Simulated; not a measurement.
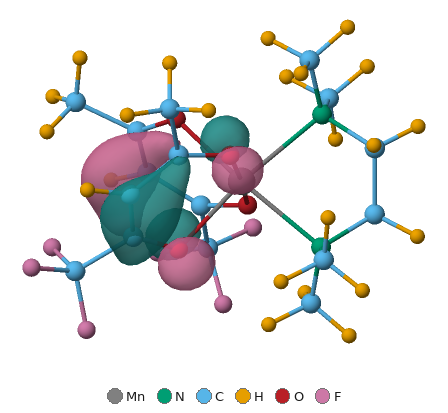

The picture shows: C$_{16}$H$_{24}$F$_{6}$MnN$_{2}$O$_{4}$ (sextet). The HOMO−1 (β) at ±0.15 Å⁻³ᐟ² (teal and pink are the two phases), seen from one side.

Geometry: PBE-D4/def2-SVP.

These are results of UKS PBE0-D4/def2-TZVP, not measurements.

Input file:

```
crystal:
  periodic: [false, false, false]
  atoms:
    - {symbol: Mn, position_ang: [0.163017, -0.043711, 0.161084]}
    - {symbol: N, position_ang: [0.345089, -0.220669, 2.469454]}
    - {symbol: C, position_ang: [-0.235877, 0.991449, 3.066974]}
    - {symbol: C, position_ang: [-0.384046, -1.412511, 2.926796]}
    - {symbol: C, position_ang: [1.792838, -0.330496, 2.732068]}
    - {symbol: C, position_ang: [2.620113, 0.588782, 1.831525]}
    - {symbol: N, position_ang: [2.441347, 0.281139, 0.401507]}
    - {symbol: C, position_ang: [3.122117, -0.957451, 0.000814]}
    - {symbol: C, position_ang: [2.872641, 1.399167, -0.453022]}
    - {symbol: H, position_ang: [-0.166519, 0.964893, 4.181345]}
    - {symbol: H, position_ang: [-1.299045, 1.066156, 2.770239]}
    - {symbol: H, position_ang: [0.268972, 1.896824, 2.684191]}
    - {symbol: H, position_ang: [-0.307164, -1.546242, 4.032956]}
    - {symbol: H, position_ang: [0.009665, -2.305809, 2.407430]}
    - {symbol: H, position_ang: [-1.451597, -1.305783, 2.652473]}
    - {symbol: H, position_ang: [2.085357, -1.386282, 2.561529]}
    - {symbol: H, position_ang: [2.026641, -0.107390, 3.802066]}
    - {symbol: H, position_ang: [3.696240, 0.523379, 2.128959]}
    - {symbol: H, position_ang: [2.311859, 1.642852, 1.983701]}
    - {symbol: H, position_ang: [4.229204, -0.873933, 0.125283]}
    - {symbol: H, position_ang: [2.891392, -1.165881, -1.060763]}
    - {symbol: H, position_ang: [2.751209, -1.817995, 0.587547]}
    - {symbol: H, position_ang: [3.965160, 1.601801, -0.342601]}
    - {symbol: H, position_ang: [2.656509, 1.146205, -1.508651]}
    - {symbol: H, position_ang: [2.291753, 2.304869, -0.200033]}
    - {symbol: O, position_ang: [-1.949836, -0.030565, 0.152149]}
    - {symbol: C, position_ang: [-2.638206, 0.821565, -0.500119]}
    - {symbol: C, position_ang: [-3.954857, 0.353182, -1.076734]}
    - {symbol: C, position_ang: [-2.214097, 2.160656, -0.756769]}
    - {symbol: C, position_ang: [-0.971670, 2.663813, -0.353263]}
    - {symbol: C, position_ang: [-0.629981, 4.135317, -0.647200]}
    - {symbol: F, position_ang: [-0.496521, 4.820442, 0.515496]}
    - {symbol: F, position_ang: [-1.563117, 4.770402, -1.390839]}
    - {symbol: F, position_ang: [0.550926, 4.223932, -1.305027]}
    - {symbol: O, position_ang: [-0.038659, 2.050268, 0.268116]}
    - {symbol: H, position_ang: [-4.375475, -0.456656, -0.451270]}
    - {symbol: H, position_ang: [-3.758251, -0.063416, -2.087916]}
    - {symbol: H, position_ang: [-4.687816, 1.174827, -1.188995]}
    - {symbol: H, position_ang: [-2.884000, 2.825016, -1.316008]}
    - {symbol: O, position_ang: [0.241595, -2.152523, 0.001020]}
    - {symbol: C, position_ang: [-0.354056, -2.800191, -0.925597]}
    - {symbol: C, position_ang: [-0.818515, -4.198747, -0.581832]}
    - {symbol: C, position_ang: [-0.624718, -2.277608, -2.220385]}
    - {symbol: C, position_ang: [-0.280924, -0.971575, -2.611771]}
    - {symbol: C, position_ang: [-0.778468, -0.465396, -3.979526]}
    - {symbol: F, position_ang: [-1.835950, 0.373172, -3.796205]}
    - {symbol: F, position_ang: [-1.193204, -1.459749, -4.799582]}
    - {symbol: F, position_ang: [0.179676, 0.227562, -4.622072]}
    - {symbol: O, position_ang: [0.350650, -0.096043, -1.936486]}
    - {symbol: H, position_ang: [-1.631557, -4.130769, 0.172210]}
    - {symbol: H, position_ang: [0.011662, -4.759608, -0.106558]}
    - {symbol: H, position_ang: [-1.192510, -4.761129, -1.457489]}
    - {symbol: H, position_ang: [-1.158985, -2.909542, -2.940221]}
basis:
  gaussian: {orbitals: def2-TZVP, fitting: {mean_field: def2-universal-jkfit}, initial_orbitals: start.molden}
magnetization: {spin_polarized: true, initial_magnetization: 5}
hamiltonian: {xc: pbe0, dispersion: d4}
scf: {omitted_lower_state_checks: [starts]}
output: {orbitals: {seedname: orbitals}}
```

Run with:

```sh
dft run in.yaml --threads 4 --pin off --events-out ev --progress --plain --max-ram 46080MiB --backend cuda --devices 0, --max-vram 37GiB
```

### Where does this orbital lie, and at what energy?

By Hirshfeld shares it lies mainly on C43 (about 35 %), O49 (about 20 %), O40 (about 15 %), C44 (about 10 %) and C41 (about 10 %). Its energy is −6.79 eV.

Timing: the PBE0-D4/def2-TZVP single point behind this (53 atoms in its input) took 10 s (wall time) on one NVIDIA H100 GPU, with 4 threads of AMD EPYC 7R13. The host and GPU were shared with other jobs. The program was a development build.
